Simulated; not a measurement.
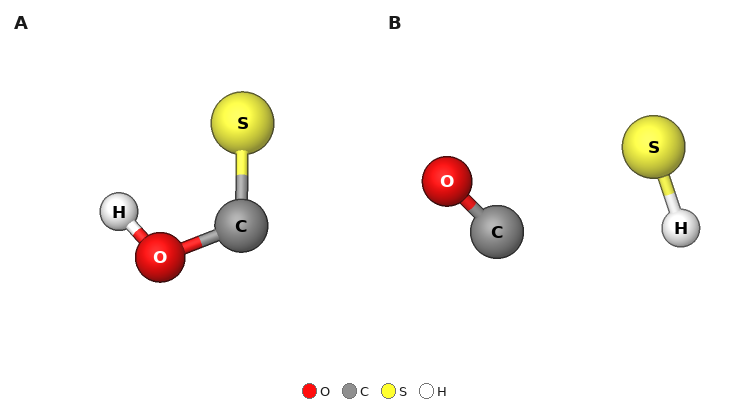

2 stationary structures of one formula. State: charge −1, singlet. Geometries: PBE0-D4/def2-TZVPD. Electronic energies: RHF-CCSD(T) (frozen core)/def2-TZVPPD, without zero-point energy. No frequency run is at hand to confirm each as a minimum.

Which is lowest in energy, and by how much?

Answer. B is lowest (Cs); A lies 27.2 kcal/mol above it (Cs).

Give E(B) − E(A) in kcal/mol at these levels too: PBE0-D4/def2-TZVPPD; PBE0-D4/def2-TZVPD; RHF-CCSD(T) (frozen core)/def2-TZVPPD; r2SCAN-D4/def2-TZVPPD; B3LYP-D4/def2-TZVPPD; ωB97M-V/def2-TZVPPD; PBE-D4/def2-TZVPPD.

```csv
level,E(B) − E(A) (kcal/mol)
PBE0-D4/def2-TZVPPD,−22.0
PBE0-D4/def2-TZVPD,−22.4
RHF-CCSD(T) (frozen core)/def2-TZVPPD,−27.2
r2SCAN-D4/def2-TZVPPD,−23.4
B3LYP-D4/def2-TZVPPD,−26.5
ωB97M-V/def2-TZVPPD,−26.4
PBE-D4/def2-TZVPPD,−20.6
```

Run times: 14 timed runs behind this (inputs of 4 atoms) needed 0.75 to 9 s of wall time each (median 1.4 s), on 2 threads of Intel Xeon Platinum 8488C. The hosts were shared, and the program was a development build.
